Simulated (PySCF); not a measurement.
# Geometry relaxation, with input and output: C$_{2}$H$_{14}$B$_{4}$

System: C$_{2}$H$_{14}$B$_{4}$ (arachno-B4H10 (Et for H, site b on B)).
Method: PBE0-D3(BJ)/def2-SVP geometry optimisation from the GFN2-xTB point and Hessian, gas phase (PySCF 2.14.0).

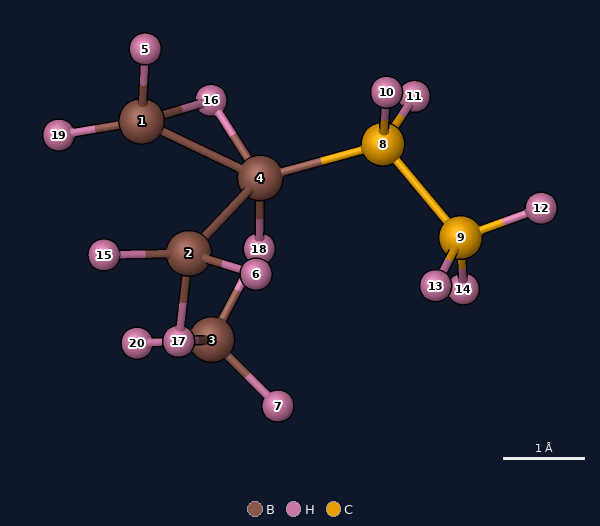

Figure 1. The input geometry (ball-and-stick view, seen at a tilt; atoms are numbered from 1 in the order of the input).

**Input**
```
{"job": {"xc": "PBE0", "basis": "def2-SVP", "kind": "refine"}, "charge": 0, "multiplicity": 1}
B     -0.512147     1.746501     1.033384
B     -1.260051    -0.005212     0.853092
B     -1.377603     0.026531    -1.399640
B      0.242062     0.597143    -0.008134
H     -0.037530     1.942151     2.090692
H     -0.938033    -1.059240     1.275454
H     -1.266210    -0.965579    -2.022062
C      1.607357    -0.250073     0.168334
C      1.551784    -1.694121    -0.337535
H      1.896152    -0.270552     1.222516
H      2.431690     0.247486    -0.355866
H      2.504997    -2.197049    -0.180663
H      0.782180    -2.255421     0.185948
H      1.326455    -1.721215    -1.401778
H     -2.162736     0.420851     1.491293
H      0.494940     1.834739     0.073654
H     -1.917128    -0.261661    -0.294817
H     -0.160118     0.479088    -1.230283
H     -1.301843     2.540446     0.673800
H     -1.977525     0.917397    -1.880305
```

The first line tells a small driver script what to run in PySCF; the rest is the geometry in Å.

Machine: 1 CPU thread, shared host.

Command:
```bash
OMP_NUM_THREADS=1 python <driver script> task.json out
```

**Log**
```
step      E/eV     max force
  0     -4996.27582   1.5890
  1     -4996.64649   0.8435
  2     -4996.82205   0.4824
  3     -4996.93629   0.5107
  4     -4997.01608   0.5692
  5     -4997.10831   0.6543
  6     -4997.18308   0.5578
  7     -4997.20986   0.5086
  8     -4997.21429   0.3057
  9     -4997.22181   0.2880
 10     -4997.22445   0.4878
 11     -4997.23019   0.1474
 12     -4997.23074   0.2120
 13     -4997.23265   0.0401
 14     -4997.23282   0.0441
 15     -4997.23302   0.0144
```

**Trajectory as extended XYZ (Å, eV, eV/Å), 11 of the 16 frames kept, from step=0 to step=15**
```
20
Properties=species:S:1:pos:R:3:forces:R:3 step=0 energy=-4996.27582
B    -0.5121    1.7465    1.0334   -0.5140  -0.8670  -0.6580
B    -1.2601   -0.0052    0.8531    0.9180   0.7360  -1.0190
B    -1.3776    0.0265   -1.3996    0.6450   0.3590   0.9190
B     0.2421    0.5971   -0.0081    0.1390  -1.3360   0.8490
H    -0.0375    1.9422    2.0907    0.5290  -0.1170   0.6540
H    -0.9380   -1.0592    1.2755    0.3360  -0.6230  -0.0340
H    -1.2662   -0.9656   -2.0221    0.2990  -0.7140  -0.1160
C     1.6074   -0.2501    0.1683   -0.5460  -0.2520  -0.4970
C     1.5518   -1.6941   -0.3375   -0.0400   0.6510   0.1990
H     1.8962   -0.2706    1.2225   -0.0590   0.2280   0.3620
H     2.4317    0.2475   -0.3559    0.1290   0.2950  -0.0970
H     2.5050   -2.1970   -0.1807    0.3230  -0.2140   0.0310
H     0.7822   -2.2554    0.1859   -0.3260  -0.3140   0.1610
H     1.3265   -1.7212   -1.4018   -0.0970  -0.1160  -0.4310
H    -2.1627    0.4209    1.4913   -0.4070   0.6210   0.2250
H     0.4949    1.8347    0.0737   -0.1570   0.5410   0.0870
H    -1.9171   -0.2617   -0.2948   -0.8550  -0.3380   0.6180
H    -0.1601    0.4791   -1.2303    0.4500   0.3010  -0.7870
H    -1.3018    2.5404    0.6738   -0.4700   0.4430  -0.4500
H    -1.9775    0.9174   -1.8803   -0.2960   0.7170  -0.0150
20
Properties=species:S:1:pos:R:3:forces:R:3 step=2 energy=-4996.82205
B    -0.6283    1.6971    1.0002    0.0990   0.1620  -0.1150
B    -1.2552    0.0032    0.7774    0.0000  -0.2810  -0.3190
B    -1.3256    0.1111   -1.2756    0.0660  -0.0840   0.3350
B     0.2334    0.5326    0.0098   -0.0160  -0.2320  -0.1580
H    -0.1367    1.9614    2.0696    0.0190  -0.1680   0.0410
H    -0.8997   -1.0781    1.1713   -0.0550  -0.0540  -0.0480
H    -1.2898   -0.9175   -1.9103    0.1050  -0.0160   0.1810
C     1.5969   -0.2880    0.1552   -0.0100  -0.0410  -0.0170
C     1.5907   -1.7343   -0.3334   -0.0270   0.0460   0.0310
H     1.9085   -0.2627    1.2136   -0.0700   0.0860   0.0200
H     2.3874    0.2546   -0.3927   -0.0070   0.0570   0.0300
H     2.5822   -2.1947   -0.1997   -0.0260  -0.0160  -0.0100
H     0.8633   -2.3574    0.2097   -0.0250   0.0450   0.0100
H     1.3415   -1.8017   -1.4030   -0.0240  -0.0030  -0.0340
H    -2.0870    0.4682    1.5453    0.2940   0.3210  -0.2080
H     0.4621    1.7986    0.0867   -0.3190   0.0500   0.1290
H    -2.0854   -0.1925   -0.2222   -0.1680   0.0110   0.0250
H    -0.0703    0.5064   -1.2804    0.1720   0.1540  -0.0530
H    -1.3788    2.5108    0.5201   -0.0180  -0.0870  -0.0730
H    -1.8826    1.0551   -1.7846    0.0100   0.0520   0.2320
20
Properties=species:S:1:pos:R:3:forces:R:3 step=3 energy=-4996.93629
B    -0.6124    1.7015    0.9938   -0.2890  -0.0640   0.0740
B    -1.2698   -0.0163    0.7326    0.0030  -0.0700   0.2380
B    -1.3061    0.1004   -1.2206    0.0150  -0.0680   0.0250
B     0.2144    0.5112    0.0005    0.1160  -0.0630  -0.4750
H    -0.1062    1.9387    2.0661   -0.0730  -0.1460  -0.0200
H    -0.9420   -1.0882    1.1755   -0.0800  -0.0040   0.0080
H    -1.2509   -0.9316   -1.8535    0.0460   0.0550   0.1600
C     1.5840   -0.2909    0.1537    0.0760   0.0280   0.0460
C     1.6000   -1.7316   -0.3479   -0.0110  -0.0190  -0.0130
H     1.8783   -0.2618    1.2179   -0.0540   0.0190  -0.0140
H     2.3718    0.2745   -0.3778   -0.0190  -0.0130   0.0440
H     2.5870   -2.1938   -0.1840   -0.0450   0.0040  -0.0010
H     0.8535   -2.3623    0.1614   -0.0030   0.0660   0.0070
H     1.3918   -1.7944   -1.4285   -0.0250   0.0330   0.0290
H    -2.0564    0.5501    1.4967    0.3930   0.2020  -0.2560
H     0.4313    1.7905    0.0873   -0.1500  -0.1010  -0.0340
H    -2.1375   -0.2146   -0.2018   -0.0890   0.0900  -0.0520
H    -0.0545    0.5381   -1.2945    0.1070   0.1530   0.0430
H    -1.3616    2.5196    0.5137    0.0320  -0.0640   0.0010
H    -1.8879    1.0332   -1.7334    0.0530  -0.0390   0.1890
20
Properties=species:S:1:pos:R:3:forces:R:3 step=4 energy=-4997.01608
B    -0.6263    1.6865    1.0017   -0.3190   0.0440   0.0990
B    -1.2582   -0.0141    0.7210   -0.0950  -0.3900   0.2180
B    -1.2919    0.0867   -1.1903    0.1200   0.0000  -0.1650
B     0.2091    0.5098   -0.0327    0.1130   0.0460  -0.3870
H    -0.1138    1.8968    2.0780   -0.1070  -0.1040  -0.0490
H    -0.9593   -1.0710    1.2216   -0.1010   0.0750   0.0120
H    -1.1905   -0.9449   -1.8147   -0.0210   0.0320   0.1170
C     1.5730   -0.2951    0.1395    0.0870   0.0430   0.0650
C     1.6009   -1.7346   -0.3635    0.0060  -0.0470  -0.0660
H     1.8407   -0.2636    1.2111   -0.0310  -0.0160  -0.0350
H     2.3699    0.2744   -0.3724    0.0120  -0.0210   0.0330
H     2.5779   -2.2030   -0.1554   -0.0800   0.0090  -0.0130
H     0.8272   -2.3605    0.1113    0.0160   0.0710   0.0020
H     1.4422   -1.7977   -1.4552   -0.0230   0.0540   0.1180
H    -2.0272    0.6324    1.4480    0.4750   0.2100  -0.2330
H     0.4209    1.7811    0.0966   -0.1040  -0.0940  -0.0750
H    -2.1447   -0.2378   -0.1855   -0.0630   0.0970   0.0680
H    -0.0524    0.6059   -1.3183   -0.0350   0.1100   0.1140
H    -1.3460    2.5324    0.5170    0.0580  -0.0730   0.0550
H    -1.9249    0.9884   -1.7008    0.0920  -0.0470   0.1210
20
Properties=species:S:1:pos:R:3:forces:R:3 step=6 energy=-4997.18308
B    -0.6871    1.6299    1.0318   -0.0480   0.0570   0.1610
B    -1.2162   -0.0715    0.6629   -0.2660  -0.2230   0.2420
B    -1.2559    0.0932   -1.1741    0.0360  -0.0400  -0.2940
B     0.2138    0.5113   -0.0967    0.0290   0.1360  -0.2420
H    -0.1506    1.8037    2.1050   -0.1150   0.0010  -0.1030
H    -0.9857   -1.1179    1.2162   -0.1130   0.1860   0.0620
H    -1.1325   -0.9476   -1.7732   -0.0610   0.0340  -0.0150
C     1.5804   -0.2810    0.1063    0.0510   0.0350   0.1350
C     1.5865   -1.7377   -0.3398    0.0550  -0.0320  -0.0760
H     1.8359   -0.2101    1.1807   -0.0130  -0.0420  -0.0960
H     2.3809    0.2654   -0.4196    0.0680  -0.0150   0.0010
H     2.5561   -2.2169   -0.1249   -0.0430   0.0160  -0.0240
H     0.8100   -2.3300    0.1690   -0.0190   0.0380   0.0080
H     1.4088   -1.8364   -1.4251   -0.0030   0.0280   0.0900
H    -1.8758    0.7467    1.3870    0.4650  -0.0660  -0.3010
H     0.3676    1.7711    0.1035   -0.0840  -0.0680  -0.0050
H    -2.1709   -0.2061   -0.1724   -0.0390   0.0170   0.1250
H    -0.0399    0.7210   -1.3574   -0.0400   0.0510   0.1890
H    -1.3671    2.5144    0.5555    0.0330  -0.0310   0.0960
H    -1.9316    0.9706   -1.6776    0.1070  -0.0820   0.0470
20
Properties=species:S:1:pos:R:3:forces:R:3 step=8 energy=-4997.21429
B    -0.7020    1.6174    1.0541    0.0470  -0.0330  -0.0390
B    -1.1946   -0.1081    0.6445    0.2960  -0.0570   0.0510
B    -1.1995    0.0645   -1.1892   -0.1000   0.0490  -0.0670
B     0.2237    0.5263   -0.1287    0.0460   0.0040   0.0730
H    -0.1659    1.7475    2.1284   -0.0550  -0.0010  -0.0370
H    -0.9927   -1.1032    1.2996   -0.0440   0.2110  -0.1190
H    -1.0555   -0.9692   -1.7911   -0.0280   0.0330  -0.0550
C     1.5921   -0.2607    0.0923   -0.0010   0.0170   0.0270
C     1.5422   -1.7225   -0.3343   -0.0060   0.0040   0.0200
H     1.8449   -0.1904    1.1633    0.0220  -0.0050   0.0130
H     2.4081    0.2562   -0.4401    0.0270  -0.0050  -0.0050
H     2.5025   -2.2310   -0.1687    0.0660  -0.0180   0.0090
H     0.7738   -2.2777    0.2271    0.0170   0.0160  -0.0260
H     1.2965   -1.8242   -1.4018    0.0080  -0.0160  -0.0370
H    -1.8367    0.7787    1.2798    0.0150   0.0260   0.0520
H     0.3199    1.7862    0.1079   -0.0180  -0.0360   0.0150
H    -2.1341   -0.2637   -0.1704   -0.2640  -0.0530  -0.0550
H    -0.0146    0.7912   -1.3726   -0.0690  -0.1010   0.1770
H    -1.3724    2.5278    0.6214    0.0030   0.0370   0.0350
H    -1.9092    0.9270   -1.6645    0.0380  -0.0710  -0.0330
20
Properties=species:S:1:pos:R:3:forces:R:3 step=9 energy=-4997.22181
B    -0.6825    1.6277    1.0269   -0.0860  -0.1600   0.0940
B    -1.2067   -0.0973    0.6554    0.0950   0.1130  -0.2000
B    -1.2460    0.0613   -1.1860    0.0560  -0.0850   0.1740
B     0.2234    0.5050   -0.1277   -0.1350  -0.0650   0.2460
H    -0.1372    1.7671    2.0925    0.0150   0.0140   0.0100
H    -1.0062   -1.0969    1.2814   -0.0180  -0.0330   0.0620
H    -1.1549   -0.9782   -1.7850    0.0290  -0.0100  -0.0630
C     1.5978   -0.2674    0.1223   -0.0190   0.0220  -0.0470
C     1.5811   -1.7154   -0.3502   -0.0080  -0.0070   0.0460
H     1.8098   -0.2277    1.2040    0.0000   0.0020   0.0010
H     2.4316    0.2712   -0.3619   -0.0440   0.0030  -0.0010
H     2.5377   -2.2238   -0.1560    0.0170  -0.0010   0.0050
H     0.7902   -2.2876    0.1591    0.0120  -0.0260  -0.0120
H     1.3828   -1.7874   -1.4297    0.0080  -0.0080  -0.0550
H    -1.8303    0.7738    1.3208    0.1090   0.1170   0.0030
H     0.3075    1.7718    0.0605    0.0680   0.0450  -0.0110
H    -2.1747   -0.2274   -0.1522   -0.0390  -0.0250   0.0020
H    -0.0311    0.7159   -1.3607    0.0340   0.0250  -0.1730
H    -1.3613    2.5359    0.6087   -0.0280   0.0320  -0.0230
H    -1.9046    0.9516   -1.6651   -0.0660   0.0460  -0.0560
20
Properties=species:S:1:pos:R:3:forces:R:3 step=10 energy=-4997.22445
B    -0.6784    1.6428    1.0311   -0.1660   0.0900   0.0160
B    -1.2202   -0.0705    0.6597   -0.2650  -0.1670   0.3740
B    -1.2507    0.0358   -1.1678    0.0300   0.0280  -0.0760
B     0.2092    0.4922   -0.1042    0.0450  -0.0510  -0.2600
H    -0.1446    1.7830    2.1014    0.0380   0.0170   0.0190
H    -1.0465   -1.0594    1.3299   -0.0280   0.1680  -0.0750
H    -1.1353   -1.0114   -1.7544    0.0000   0.0070   0.0290
C     1.5837   -0.2840    0.1322    0.0560   0.0310  -0.0600
C     1.6025   -1.7176   -0.3877   -0.0230  -0.0360   0.0010
H     1.7855   -0.2741    1.2171   -0.0010  -0.0150  -0.0100
H     2.4158    0.2828   -0.3265   -0.0740  -0.0360   0.0360
H     2.5598   -2.2176   -0.1625   -0.0740   0.0180  -0.0130
H     0.7944   -2.3185    0.0641    0.0730   0.0270  -0.0300
H     1.4603   -1.7602   -1.4816    0.0060   0.0230   0.0820
H    -1.8332    0.8468    1.3174    0.1660  -0.1810  -0.1670
H     0.3286    1.7549    0.0715   -0.0240   0.0890   0.0180
H    -2.1988   -0.2355   -0.1365    0.1030   0.0620   0.0240
H    -0.0461    0.7160   -1.3537    0.0350  -0.0280   0.0650
H    -1.3335    2.5682    0.5931    0.0810  -0.0570   0.0210
H    -1.9257    0.8985   -1.6857    0.0220   0.0090   0.0080
20
Properties=species:S:1:pos:R:3:forces:R:3 step=12 energy=-4997.23074
B    -0.6866    1.6377    1.0307   -0.0060  -0.0320   0.0380
B    -1.2162   -0.0864    0.6626    0.1480   0.0110   0.0280
B    -1.2360    0.0378   -1.1715   -0.0260   0.0000   0.0160
B     0.2163    0.4999   -0.1208   -0.0630  -0.0370   0.1990
H    -0.1422    1.7771    2.0971    0.0000   0.0070   0.0030
H    -1.0332   -1.0657    1.3347   -0.0070   0.0580  -0.0380
H    -1.1270   -1.0083   -1.7602    0.0070   0.0170  -0.0030
C     1.5872   -0.2766    0.1272    0.0250   0.0450   0.0110
C     1.5858   -1.7124   -0.3804   -0.0080  -0.0430   0.0270
H     1.7881   -0.2613    1.2123    0.0020  -0.0020  -0.0200
H     2.4225    0.2783   -0.3359   -0.0340  -0.0130   0.0110
H     2.5389   -2.2217   -0.1690    0.0010   0.0010  -0.0010
H     0.7824   -2.3029    0.0897    0.0290   0.0110  -0.0220
H     1.4240   -1.7588   -1.4685    0.0000  -0.0030  -0.0120
H    -1.8272    0.8222    1.3045    0.0340   0.0010  -0.0210
H     0.3114    1.7702    0.0691    0.0160  -0.0310  -0.0150
H    -2.1799   -0.2380   -0.1360   -0.0990  -0.0170  -0.0460
H    -0.0272    0.7135   -1.3557   -0.0020   0.0150  -0.1360
H    -1.3459    2.5573    0.6018   -0.0120   0.0220  -0.0080
H    -1.9085    0.9102   -1.6746   -0.0040  -0.0100  -0.0100
20
Properties=species:S:1:pos:R:3:forces:R:3 step=14 energy=-4997.23282
B    -0.6852    1.6368    1.0363    0.0080   0.0350   0.0020
B    -1.2210   -0.0811    0.6603   -0.0330  -0.0230   0.0150
B    -1.2420    0.0397   -1.1724   -0.0300  -0.0090  -0.0120
B     0.2083    0.4922   -0.1152    0.0430   0.0090  -0.0040
H    -0.1389    1.7731    2.1023    0.0030   0.0000   0.0000
H    -1.0466   -1.0614    1.3279   -0.0040   0.0010   0.0090
H    -1.1361   -1.0091   -1.7572    0.0050   0.0110   0.0070
C     1.5841   -0.2787    0.1268    0.0030   0.0000  -0.0080
C     1.5965   -1.7165   -0.3793   -0.0080  -0.0020  -0.0010
H     1.7909   -0.2604    1.2102    0.0000  -0.0020   0.0000
H     2.4116    0.2828   -0.3408   -0.0110  -0.0050   0.0060
H     2.5553   -2.2146   -0.1660   -0.0080   0.0010  -0.0010
H     0.7992   -2.3152    0.0897    0.0160   0.0080  -0.0080
H     1.4369   -1.7665   -1.4685    0.0010   0.0040   0.0160
H    -1.8251    0.8305    1.3068    0.0130  -0.0200  -0.0230
H     0.3116    1.7612    0.0718    0.0050   0.0050  -0.0020
H    -2.1939   -0.2238   -0.1377   -0.0040   0.0000  -0.0100
H    -0.0312    0.7094   -1.3603    0.0000  -0.0010   0.0060
H    -1.3382    2.5636    0.6085    0.0060  -0.0100   0.0030
H    -1.9094    0.9102   -1.6862   -0.0040  -0.0020   0.0060
20
Properties=species:S:1:pos:R:3:forces:R:3 step=15 energy=-4997.23302
B    -0.6846    1.6375    1.0354    0.0030   0.0110   0.0000
B    -1.2209   -0.0827    0.6602   -0.0060  -0.0070   0.0110
B    -1.2433    0.0398   -1.1724   -0.0040   0.0000  -0.0020
B     0.2097    0.4926   -0.1156    0.0010   0.0040   0.0050
H    -0.1388    1.7735    2.1018   -0.0010  -0.0010   0.0000
H    -1.0468   -1.0613    1.3312   -0.0020   0.0070  -0.0020
H    -1.1354   -1.0066   -1.7601    0.0000   0.0010   0.0020
C     1.5846   -0.2789    0.1275    0.0030  -0.0020   0.0010
C     1.5963   -1.7163   -0.3791   -0.0020   0.0010   0.0000
H     1.7903   -0.2613    1.2112    0.0000   0.0000  -0.0040
H     2.4127    0.2822   -0.3390   -0.0040  -0.0020   0.0020
H     2.5551   -2.2147   -0.1678   -0.0010   0.0000  -0.0010
H     0.8002   -2.3153    0.0908    0.0050   0.0040  -0.0030
H     1.4348   -1.7653   -1.4676    0.0010   0.0010   0.0030
H    -1.8256    0.8303    1.3027    0.0070  -0.0080  -0.0070
H     0.3130    1.7620    0.0713   -0.0010  -0.0050  -0.0010
H    -2.1935   -0.2280   -0.1382    0.0000   0.0020  -0.0020
H    -0.0315    0.7097   -1.3598    0.0010  -0.0010  -0.0060
H    -1.3374    2.5635    0.6068    0.0030  -0.0030   0.0020
H    -1.9123    0.9113   -1.6822    0.0000  -0.0010   0.0020
```

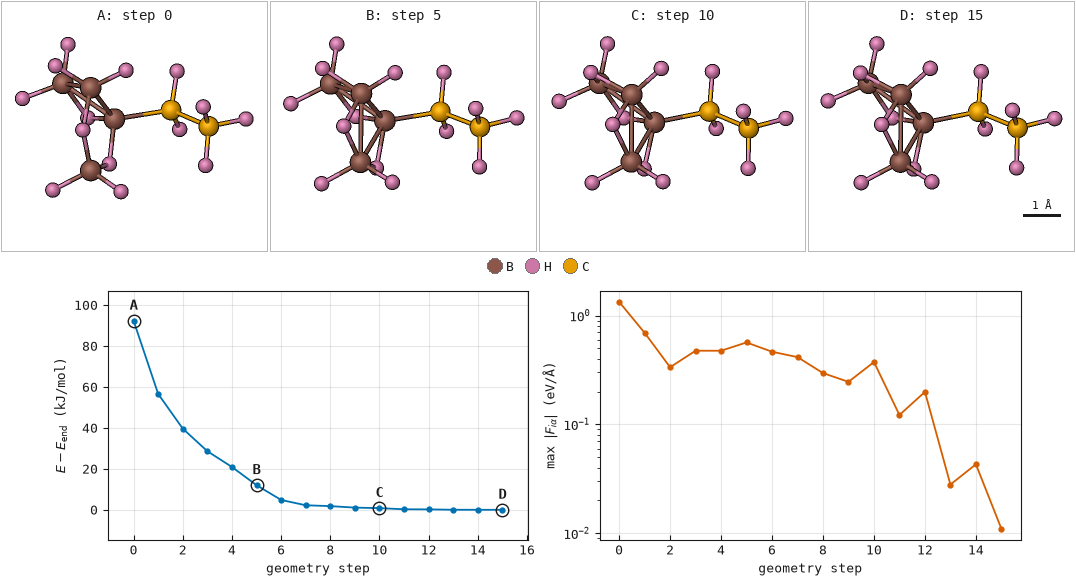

Figure 2. Frames of the relaxation (ball-and-stick view, seen at a tilt) above the curves, on which the letters mark them (steps are counted from 0).

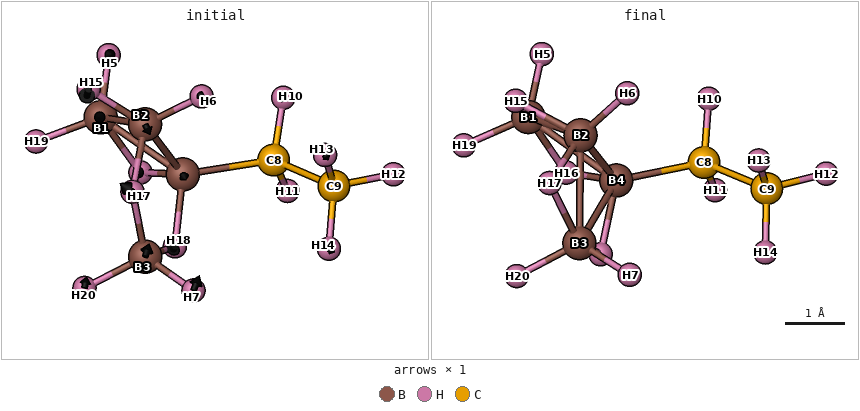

Figure 3. Before (left) and after (right) the relaxation, at one scale (ball-and-stick view, seen at a tilt). The black arrows give the displacements, at true length. The largest move after the best rigid fit is that of H15, 0.56 Å. By element the largest moves are H 0.56 Å, B 0.26 Å, C 0.07 Å. Among the contacts that change: B1–H15 2.166 → 1.423 Å, B2–B3 2.256 → 1.837 Å, B3–B4 2.210 → 1.853 Å, B3–H17 1.263 → 1.430 Å. Among the angles that change: B1–B2–H15 85.3° → 50.5°, B2–H17–B3 119.6° → 85.6°, B3–H18–B4 116.3° → 87.2°. Over 15 geometry steps the energy falls by 92.4 kJ/mol. Largest force component: 1.3 eV/Å at the start, 0.011 eV/Å at the end. (Atoms are counted from 1 in the order of the input.)

**Summary**

| quantity | value |
| --- | --- |
| outcome | converged |
| total energy | −183.644928 hartree |
| wall time | 3.9 min |
| peak memory | 0.71 GiB |

Hardware: one thread of Arm Neoverse V1. The machine was shared with other jobs.
